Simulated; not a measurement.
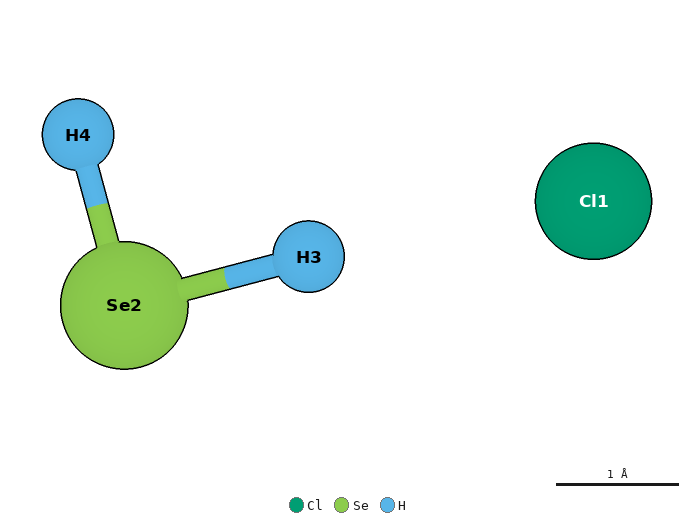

(Drawn from a calculation with the program.)

The atoms are numbered. State: charge −1, singlet. Geometry: a pair of rigid molecules at a changed separation.

Give these bond angles: H3–Se2–H4.

```json
{"angle": "H3–Se2–H4", "degrees": "92.4"}
```

Cost: the PBE-D4/def2-TZVPPD run behind this (4 atoms in its input) took 0.95 s of wall time on 2 threads of Arm Neoverse V2. The host was shared, and the program was a development build.
